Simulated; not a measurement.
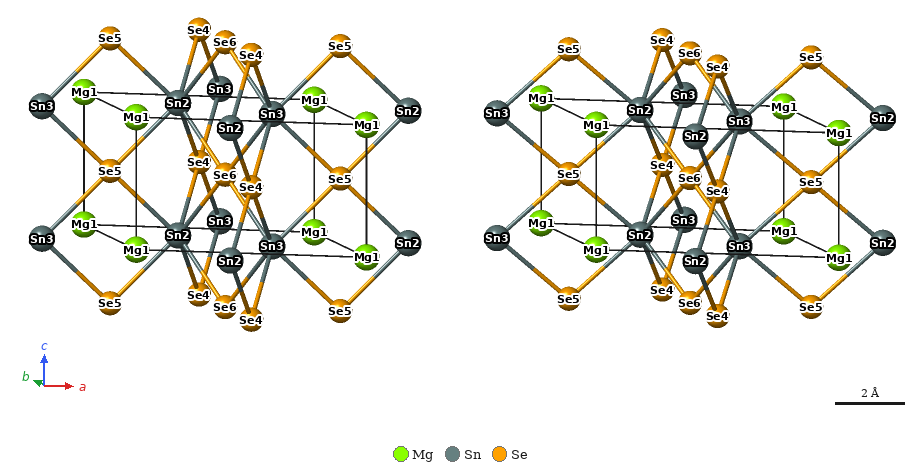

Two geometries of a crystal of MgSn2Se3 (built on the YB2Ru3-191 type type), drawn at one scale. One is the start of a relaxation, the other its converged end. A ball-and-stick model of the cell of the calculation, seen slightly off an axis.

Level of theory: DFT, PBEsol, plane waves, PAW. (plane-wave cutoff 420 eV; k-point mesh 6 × 6 × 6; occupations fermi dirac; smearing width 0.03 eV; no spin polarisation; cell and atoms relaxed; force threshold 0.01 eV/Å; at most 120 steps)

Question: Which one is relaxed?

Answer: The right one is the relaxed one. After 4 accepted moves (5 points after the start) the energy has fallen by 0.303 eV per cell of the calculation. All forces vanish by symmetry, so only the cell relaxes. Pressure: 0.80 GPa at the start and 0.00 GPa at the end. At 1 point the geometry stayed and the basis and grid were re-selected for the new cell (energy shift of 1.6 meV per cell of the calculation at most each time). The atoms keep their places relative to the cell (all moves are under 0.005 Å). Cell: a = b 7.038 → 7.413 Å (+5.3 %), c 3.884 → 3.658 Å (−5.8 %). Volume +4.5 %. Some distances before and after: Sn2–Se4 2.810 → 2.815 Å. Bond angles that change, for instance: Sn2–Se6–Sn2 87.4° → 81.0°, Se4–Sn2–Se4 87.4° → 81.0°, Sn2–Se6–Sn3 92.6° → 99.0°. The space group stays P6/mmm (No. 191).

Time and hardware: the PBEsol relaxation behind this (6 atoms in its input) took 20 s (wall time) on 2 threads of Intel Xeon 6975P-C (Granite Rapids), with a peak memory of 0.64 GiB. Launch command: `dft run input.yaml --threads 2 --pin off --max-ram 2211MiB --backend cpu --events-out ev --progress --plain --runs-dir out`. The host was shared, so the time is rough. The program was a development build.
